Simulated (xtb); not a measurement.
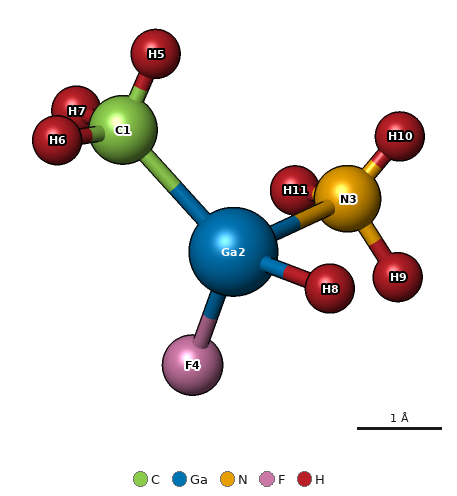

*The starting structure (ball-and-stick view, seen at a tilt; atoms are numbered from 1 in the order of the input). Sticks mark near contacts.*

# Geometry relaxation, with input and output: CH₇FGaN (part 1 of 2)

CH₇FGaN, SMILES [CH3][GaH-]([NH3+])[F], computed with GFN2-xTB (xtb 6.7.1 later snapshot).

## Input (coord)
```
$coord
     -1.798641325419      2.723208729153     -0.782573382730  c
     -1.618607117526     -0.874432969648      0.142560938842  ga
      2.710623153163     -1.611634028126      0.734612133687  n
     -1.166679114821     -3.011921086474     -2.553983754693  f
     -1.181286697765      3.925811537604      0.563100590616  h
     -3.738520781392      3.466116760527     -1.220498514851  h
     -0.593052749691      3.301124772586     -2.404015089443  h
     -2.611034586395     -2.304332036369      2.574128235181  h
      2.660734383473     -3.708700903146      0.944504014349  h
      3.664160058388     -0.938003356480      2.151037453139  h
      3.371158022765     -1.104166974619     -0.815549103605  h
$end
```

## File .CHRG
```
0
```

## File .UHF
```
0
```

Launch command:
```bash
xtb coord -o sloppy > run.log
```

## The program's output
```
* xtb version 6.7.1
   ID    Z sym.   atoms
    1    6 c      1
    2   31 ga     2
    3    7 n      3
    4    9 f      4
    5    1 h      5-11

           -------------------------------------------------
          |                Calculation Setup                |
           -------------------------------------------------

          program call               : xtb coord -o sloppy
          coordinate file            : coord
          omp threads                :                     1

           -------------------------------------------------
          |                 G F N 2 - x T B                 |
           -------------------------------------------------

      * Hamiltonian:
        H0-scaling (s, p, d)           1.850000    2.230000    2.230000
        zeta-weighting                 0.500000
      * Dispersion:
        s8                             2.700000
        a1                             0.520000
        a2                             5.000000
        s9                             5.000000
      * Repulsion:
        kExp                           1.500000    1.000000
        rExp                           1.000000
      * Coulomb:
        alpha                          2.000000
        third order                    shell-resolved
        anisotropic                    true
        a3                             3.000000
        a5                             4.000000
        cn-shift                       1.200000
        cn-exp                         4.000000
        max-rad                        5.000000

          ...................................................
          :                      SETUP                      :
          :.................................................:
          :  # basis functions                  29          :
          :  # atomic orbitals                  28          :
          :  # shells                           16          :
          :  # electrons                        26          :
          :  max. iterations                   250          :
          :  Hamiltonian                  GFN2-xTB          :
          :  restarted?                      false          :
          :  GBSA solvation                  false          :
          :  PC potential                    false          :
          :  electronic temp.          300.0000000     K    :
          :  accuracy                    1.0000000          :
          :  -> integral cutoff          0.2500000E+02      :
          :  -> integral neglect         0.1000000E-07      :
          :  -> SCF convergence          0.1000000E-05 Eh   :
          :  -> wf. convergence          0.1000000E-03 e    :
          :  Broyden damping             0.4000000          :
          :  net charge                          0          :
          :  unpaired electrons                  0          :
          ...................................................

 iter      E             dE          RMSdq      gap      omega  full diag
   1    -14.6422371 -0.146422E+02  0.661E+00    5.46       0.0  T
   2    -14.7353342 -0.930972E-01  0.757E+00    6.33       1.0  T
   3    -14.7366058 -0.127158E-02  0.657E+00    6.28       1.0  T
   4    -14.7377679 -0.116209E-02  0.372E-01    6.13       1.0  T
   5    -14.7379483 -0.180335E-03  0.369E-01    6.12       1.0  T
   6    -14.7379751 -0.268719E-04  0.176E-01    6.13       1.0  T
   7    -14.7379824 -0.726770E-05  0.374E-02    6.14       1.0  T
   8    -14.7379828 -0.413341E-06  0.627E-03    6.14       4.8  T
   9    -14.7379828  0.184402E-08  0.217E-03    6.14      13.9  T
  10    -14.7379828 -0.915193E-08  0.511E-04    6.14      59.0  T
  11    -14.7379828 -0.220926E-09  0.110E-04    6.14     273.6  T

   *** convergence criteria satisfied after 11 iterations ***

         #    Occupation            Energy/Eh            Energy/eV
      -------------------------------------------------------------
         1        2.0000           -0.7392019             -20.1147
       ...           ...                  ...                  ...
         7        2.0000           -0.4667789             -12.7017
         8        2.0000           -0.4635013             -12.6125
         9        2.0000           -0.4559906             -12.4081
        10        2.0000           -0.4341274             -11.8132
        11        2.0000           -0.4318704             -11.7518
        12        2.0000           -0.4266770             -11.6105
        13        2.0000           -0.3951675             -10.7531 (HOMO)
        14                         -0.1695420              -4.6135 (LUMO)
        15                         -0.1039051              -2.8274
        16                         -0.0635593              -1.7295
        17                         -0.0124500              -0.3388
        18                          0.0385764               1.0497
       ...                                ...                  ...
        28                          1.1997405              32.6466
      -------------------------------------------------------------
                  HL-Gap            0.2256255 Eh            6.1396 eV
             Fermi-level           -0.2823547 Eh           -7.6833 eV

 SCC (total)                   0 d,  0 h,  0 min,  0.003 sec
 SCC setup                      ...        0 min,  0.000 sec (  1.575%)
 Dispersion                     ...        0 min,  0.000 sec (  0.832%)
 classical contributions        ...        0 min,  0.000 sec (  0.175%)
 integral evaluation            ...        0 min,  0.000 sec ( 13.779%)
 iterations                     ...        0 min,  0.002 sec ( 56.532%)
 molecular gradient             ...        0 min,  0.001 sec ( 24.868%)
 printout                       ...        0 min,  0.000 sec (  2.000%)

         :::::::::::::::::::::::::::::::::::::::::::::::::::::
         ::                     SUMMARY                     ::
         :::::::::::::::::::::::::::::::::::::::::::::::::::::
         :: total energy             -14.596016152608 Eh    ::
         :: gradient norm              0.192332080106 Eh/a0 ::
         :: HOMO-LUMO gap              6.139581735883 eV    ::
         ::.................................................::
         :: SCC energy               -14.737974565454 Eh    ::
         :: -> isotropic ES            0.051022658111 Eh    ::
         :: -> anisotropic ES          0.004852502120 Eh    ::
         :: -> anisotropic XC          0.005219647634 Eh    ::
         :: -> dispersion             -0.004634590844 Eh    ::
         :: repulsion energy           0.141958412846 Eh    ::
         :: add. restraining           0.000000000000 Eh    ::
         :: total charge              -0.000000000000 e     ::
         :::::::::::::::::::::::::::::::::::::::::::::::::::::

      -----------------------------------------------------------
     |                   =====================                   |
     |                        A N C O P T                        |
     |                   =====================                   |
     |               Approximate Normal Coordinate               |
     |                Rational Function Optimizer                |
      -----------------------------------------------------------

          ...................................................
          :                      SETUP                      :
          :.................................................:
          :   optimization level            sloppy          :
          :   max. optcycles                   200          :
          :   ANC micro-cycles                  20          :
          :   degrees of freedom                27          :
          :.................................................:
          :   RF solver                   davidson          :
          :   write xtbopt.log                true          :
          :   linear?                        false          :
          :   energy convergence         0.1000000E-03 Eh   :
          :   grad. convergence          0.6000000E-02 Eh/α :
          :   maximum RF displ.          1.0000000          :
          :   Hlow (freq-cutoff)         0.1000000E-01      :
          :   Hmax (freq-cutoff)         5.0000000          :
          :   S6 in model hess.         20.0000000          :
          ...................................................

generating ANC from exact Hessian ...
Using Lindh-Hessian (1995)
 Shifting diagonal of input Hessian by    9.5065016374596863E-003
 Lowest  eigenvalues of input Hessian
    0.000000    0.000000    0.000000    0.000000    0.000000    0.000000
    0.010000    0.011137    0.011293    0.012607    0.015195    0.016499
    0.017641    0.021367    0.023942    0.032357    0.046390    0.068751
 Highest eigenvalues
    0.741451    0.894450    0.977541    1.213386    1.386169    1.643216

........................................................................
.............................. CYCLE    1 ..............................
........................................................................

 iter      E             dE          RMSdq      gap      omega  full diag
   1    -14.7379828 -0.147380E+02  0.199E-05    6.14       0.0  T
   2    -14.7379828 -0.159872E-12  0.951E-06    6.14    3169.9  T
   3    -14.7379828 -0.355271E-14  0.403E-06    6.14    7485.1  T
     SCC iter.                  ...        0 min,  0.001 sec
     gradient                   ...        0 min,  0.001 sec
 * total energy  :   -14.5960162 Eh     change       -0.4479972E-11 Eh
   gradient norm :     0.1923320 Eh/α   predicted     0.0000000E+00 (-100.00%)
   displ. norm   :     0.2659109 α      lambda       -0.3478230E-01
   maximum displ.:     0.1180768 α      in ANC's #14, #11, #26, ...

........................................................................
.............................. CYCLE    2 ..............................
........................................................................

 iter      E             dE          RMSdq      gap      omega  full diag
   1    -14.7340649 -0.147341E+02  0.819E-01    6.27       0.0  T
   2    -14.7341673 -0.102417E-03  0.527E-01    6.25       1.0  T
   3    -14.7341730 -0.565347E-05  0.180E-01    6.25       1.0  T
   4    -14.7341739 -0.862063E-06  0.110E-01    6.25       1.0  T
   5    -14.7341789 -0.503878E-05  0.525E-02    6.25       1.0  T
   6    -14.7341796 -0.691624E-06  0.612E-03    6.25       4.9  T
   7    -14.7341796 -0.523686E-08  0.975E-04    6.25      30.9  T
   8    -14.7341796 -0.154394E-09  0.323E-04    6.25      93.3  T
     SCC iter.                  ...        0 min,  0.001 sec
     gradient                   ...        0 min,  0.001 sec
 * total energy  :   -14.6177678 Eh     change       -0.2175163E-01 Eh
   gradient norm :     0.0539992 Eh/α   predicted    -0.1862085E-01 ( -14.39%)
   displ. norm   :     0.1738054 α      lambda       -0.5103005E-02
   maximum displ.:     0.0659507 α      in ANC's #6, #17, #14, ...

........................................................................
.............................. CYCLE    3 ..............................
........................................................................

 iter      E             dE          RMSdq      gap      omega  full diag
   1    -14.7371538 -0.147372E+02  0.637E-01    6.37       0.0  T
   2    -14.7372126 -0.588229E-04  0.460E-01    6.35       1.0  T
   3    -14.7372113  0.127496E-05  0.163E-01    6.36       1.0  T
   4    -14.7372200 -0.869047E-05  0.946E-02    6.35       1.0  T
   5    -14.7372241 -0.414614E-05  0.237E-02    6.35       1.3  T
   6    -14.7372242 -0.936517E-07  0.198E-03    6.35      15.2  T
   7    -14.7372242 -0.118077E-08  0.490E-04    6.35      61.5  T
   8    -14.7372242 -0.862599E-11  0.241E-04    6.35     125.2  T
     SCC iter.                  ...        0 min,  0.001 sec
     gradient                   ...        0 min,  0.001 sec
 * total energy  :   -14.6204932 Eh     change       -0.2725365E-02 Eh
   gradient norm :     0.0140984 Eh/α   predicted    -0.2628580E-02 (  -3.55%)
   displ. norm   :     0.0691732 α      lambda       -0.4242364E-03
   maximum displ.:     0.0329808 α      in ANC's #10, #9, #11, ...

........................................................................
.............................. CYCLE    4 ..............................
........................................................................

 iter      E             dE          RMSdq      gap      omega  full diag
   1    -14.7362817 -0.147363E+02  0.254E-01    6.37       0.0  T
   2    -14.7362912 -0.952121E-05  0.206E-01    6.36       1.0  T
   3    -14.7362897  0.151907E-05  0.514E-02    6.37       1.0  T
   4    -14.7362924 -0.266333E-05  0.373E-02    6.36       1.0  T
   5    -14.7362930 -0.629990E-06  0.859E-03    6.36       3.5  T
   6    -14.7362930 -0.214785E-07  0.263E-03    6.36      11.4  T
   7    -14.7362930 -0.146604E-08  0.114E-04    6.36     264.5  T
   8    -14.7362930 -0.331646E-11  0.502E-05    6.36     601.0  T
     SCC iter.                  ...        0 min,  0.001 sec
     gradient                   ...        0 min,  0.001 sec
 * total energy  :   -14.6207726 Eh     change       -0.2794558E-03 Eh
   gradient norm :     0.0061238 Eh/α   predicted    -0.2131320E-03 ( -23.73%)
   displ. norm   :     0.0467613 α      lambda       -0.1235492E-03
   maximum displ.:     0.0192978 α      in ANC's #10, #6, #7, ...

........................................................................
.............................. CYCLE    5 ..............................
........................................................................

 iter      E             dE          RMSdq      gap      omega  full diag
   1    -14.7363118 -0.147363E+02  0.164E-01    6.41       0.0  T
   2    -14.7363190 -0.714620E-05  0.123E-01    6.40       1.0  T
   3    -14.7363201 -0.114311E-05  0.584E-02    6.40       1.0  T
   4    -14.7363208 -0.630654E-06  0.136E-02    6.40       2.2  T
   5    -14.7363209 -0.101117E-06  0.287E-03    6.40      10.5  T
   6    -14.7363209 -0.141699E-08  0.154E-03    6.40      19.6  T
   7    -14.7363209 -0.413126E-09  0.779E-05    6.40     387.1  T
   8    -14.7363209 -0.167510E-11  0.334E-05    6.40     903.5  T
     SCC iter.                  ...        0 min,  0.001 sec
     gradient                   ...        0 min,  0.001 sec
 * total energy  :   -14.6208450 Eh     change       -0.7240237E-04 Eh
   gradient norm :     0.0032663 Eh/α   predicted    -0.6190910E-04 ( -14.49%)
   displ. norm   :     0.0211365 α      lambda       -0.2829307E-04
   maximum displ.:     0.0116066 α      in ANC's #8, #3, #7, ...

   *** GEOMETRY OPTIMIZATION CONVERGED AFTER 5 ITERATIONS ***

------------------------------------------------------------------------
 total energy gain   :        -0.0248289 Eh      -15.5803 kcal/mol
 total RMSD          :         0.1423460 a0        0.0753 Å
 total power (kW/mol):       -13.0376307 (step)-4582.5490 (real)
------------------------------------------------------------------------

 ANCopt (total)                0 d,  0 h,  0 min,  0.014 sec
 optimizer setup                ...        0 min,  0.000 sec (  0.329%)
 model hessian                  ...        0 min,  0.001 sec (  3.761%)
 ANC generation                 ...        0 min,  0.000 sec (  1.015%)
 coordinate transformation      ...        0 min,  0.000 sec (  0.184%)
 single point calculation       ...        0 min,  0.012 sec ( 84.498%)
 optimization log               ...        0 min,  0.000 sec (  1.654%)
 hessian update                 ...        0 min,  0.000 sec (  0.166%)
 rational function              ...        0 min,  0.000 sec (  2.046%)
```

The xtb run behind this (11 atoms in its input) took 0.04 s on one thread of Arm Neoverse V2. The host was shared, so the time is rough.
